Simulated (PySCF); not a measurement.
NMR shielding calculation of CH₁₂N₂OSi₃

System: CH₁₂N₂OSi₃, SMILES CN[SiH2]O[SiH2][SiH2]N.
Method: GIAO WP04/pcSseg-1 NMR shielding, non-relativistic, IEF-PCM benzene (PySCF 2.14.0).

The geometry comes from this level: GFN2-xTB. Figures and captions count atoms from 1; the log counts them from 0 in places.

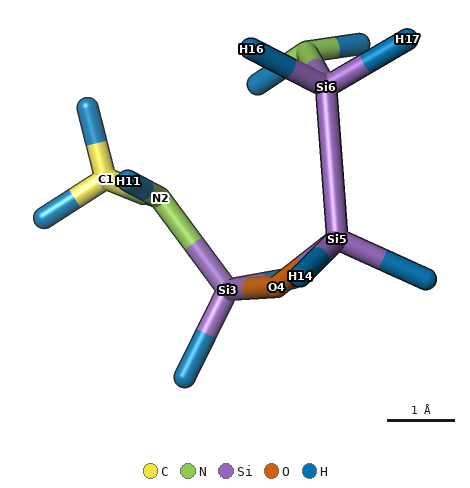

*The structure (stick view, seen at a tilt; atoms are numbered from 1 in the order of the input).*

Input:
```
{"job": {"xc": "WP04", "basis": "pcSseg-1", "solvent": "benzene", "kind": "nmr", "pop": false}, "charge": 0, "multiplicity": 1}
C      2.348173    -1.520299    -0.276957
N      1.400498    -0.440065    -0.135125
Si     0.660153     0.315223    -1.497045
O     -0.326438     1.451498    -0.922423
Si    -1.561823     1.975717     0.012809
Si    -1.780978     0.525110     1.794228
N     -1.290680    -1.104920     1.478512
H      2.409330    -2.091826     0.651307
H      2.006698    -2.179516    -1.072021
H      3.353940    -1.171649    -0.536004
H      1.649596     0.166418     0.634300
H     -0.107097    -0.742223    -2.157103
H      1.536739     1.048481    -2.412026
H     -1.144653     3.348013     0.329154
H     -2.690914     2.063022    -0.926557
H     -0.946679     0.912401     2.947113
H     -3.168556     0.401953     2.262472
H     -1.958581    -1.729199     1.054038
H     -0.398533    -1.218889     1.014706
```

The first line tells a small driver script what to run in PySCF; the rest is the geometry in Å.

Run on 1 CPU thread, shared host.

Launched with:
```bash
OMP_NUM_THREADS=1 python <driver script> task.json out
```

The program's output:
```
coarse grid: 16608 points
cycle   1  E = -1113.1283299416  dE =  5.944e-01  |g| = 1.388e+00  |ddm| = 3.959e+00
cycle   2  E = -1112.1849092421  dE =  9.434e-01  |g| = 2.473e+00  |ddm| = 3.548e+00
cycle   3  E = -1113.4646278491  dE = -1.280e+00  |g| = 2.696e-01  |ddm| = 2.935e+00
cycle   4  E = -1113.4734887381  dE = -8.861e-03  |g| = 1.764e-01  |ddm| = 3.208e-01
cycle   5  E = -1113.4796614769  dE = -6.173e-03  |g| = 3.109e-02  |ddm| = 1.498e-01
cycle   6  E = -1113.4798505895  dE = -1.891e-04  |g| = 1.025e-02  |ddm| = 3.322e-02
cycle   7  E = -1113.4798732941  dE = -2.270e-05  |g| = 1.565e-03  |ddm| = 7.028e-03
cycle   8  E = -1113.4798738348  dE = -5.407e-07  |g| = 3.493e-04  |ddm| = 1.715e-03
final grid: 144648 points
cycle   9  E = -1113.5369416985  dE = -3.889e-05  |g| = 1.057e-02  |ddm| = 2.894e-02
cycle  10  E = -1113.5369082460  dE =  3.345e-05  |g| = 1.670e-02  |ddm| = 2.009e-02
cycle  11  E = -1113.5369637836  dE = -5.554e-05  |g| = 1.610e-03  |ddm| = 1.292e-02
cycle  12  E = -1113.5369642747  dE = -4.911e-07  |g| = 3.382e-04  |ddm| = 1.414e-03
cycle  13  E = -1113.5369642957  dE = -2.103e-08  |g| = 1.110e-04  |ddm| = 3.183e-04
cycle  14  E = -1113.5369642978  dE = -2.051e-09  |g| = 4.182e-05  |ddm| = 1.045e-04
cycle  15  E = -1113.5369642981  dE = -3.561e-10  |g| = 6.831e-06  |ddm| = 3.692e-05
```

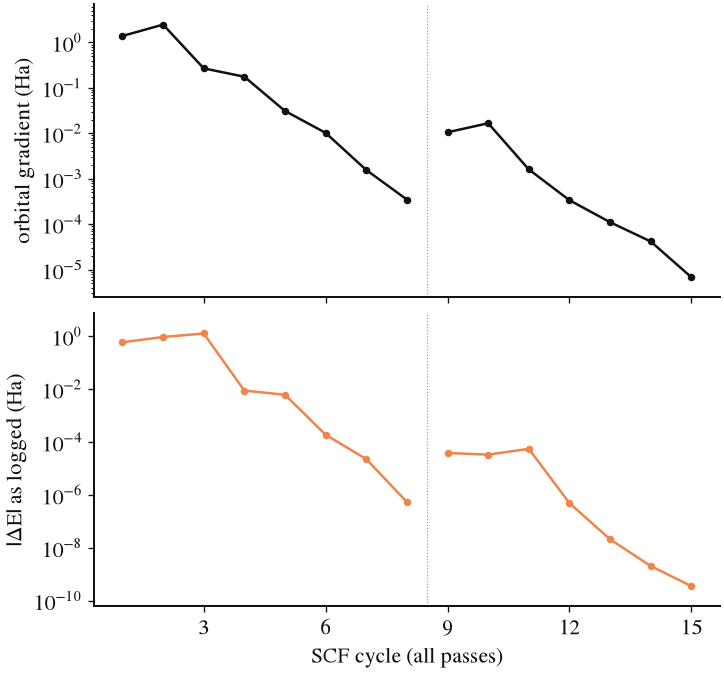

*Convergence of the self-consistent field: orbital gradient and size of the energy change against the SCF cycle. The dotted line marks the change from a coarse to the final integration grid.*

The first 8 cycles use a coarse grid, the final grid takes over at cycle 9, and the field converges after 15 cycles in all.

```
converged SCF energy = -1113.5369642981

GIAO shielding tensors (ppm)
atom      isotropic    diamagn.    paramagn.     s11        s22        s33       span
  0 C      145.200     241.465     -96.266    121.144    140.781    173.674     52.529
  1 N      223.170     331.006    -107.835    189.844    231.370    248.296     58.452
  2 Si     386.187     885.116    -498.929    367.648    376.797    414.115     46.467
  3 O      315.024     405.821     -90.797    263.442    315.878    365.752    102.310
  4 Si     374.335     883.212    -508.877    324.425    359.733    438.848    114.423
  5 Si     390.251     883.420    -493.169    339.104    384.255    447.394    108.290
  6 N      254.918     326.119     -71.201    223.533    239.819    301.402     77.868
  7 H       29.255      29.037       0.218     24.238     27.873     35.655     11.418
  8 H       29.634      29.517       0.117     25.780     27.690     35.432      9.652
  9 H       29.272      26.709       2.563     24.020     27.108     36.689     12.669
 10 H       31.619      38.353      -6.734     24.126     31.462     39.268     15.142
 11 H       27.912      34.008      -6.095     25.496     25.700     32.541      7.045
 12 H       27.604      30.988      -3.384     23.818     25.675     33.319      9.501
 13 H       27.544      30.158      -2.613     24.003     26.141     32.489      8.486
 14 H       27.440      30.317      -2.877     23.804     25.911     32.606      8.802
 15 H       27.841      31.393      -3.552     24.181     26.297     33.046      8.865
 16 H       28.051      29.207      -1.156     24.959     26.405     32.788      7.830
 17 H       31.972      33.911      -1.939     24.963     28.027     42.925     17.962
 18 H       30.124      38.581      -8.457     20.380     24.849     45.141     24.761
```

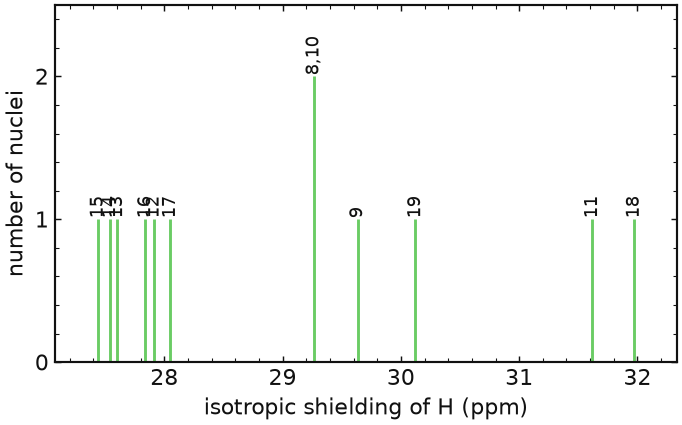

*Isotropic shieldings of the hydrogen nuclei in this fixed geometry, labelled by atom number; shielding grows to the right, so chemical shift grows to the left.*

The least shielded is H15 (27.4 ppm), the most shielded H18 (32.0 ppm).

Results in brief:

```csv
quantity,value
outcome,converged
total energy,−1113.536964 hartree
HOMO,−7.85 eV
LUMO,−2.02 eV
dipole moment,1.60 D
"isotropic shielding, C",145.2 ppm
"isotropic shielding, N",223.2 to 254.9 ppm
"isotropic shielding, Si",374.3 to 390.3 ppm
"isotropic shielding, O",315.0 ppm
"isotropic shielding, H",27.4 to 32.0 ppm
wall time,36 s
peak memory,1.1 GiB
```

Hardware: one thread of Arm Neoverse V1. The machine was shared with other jobs.
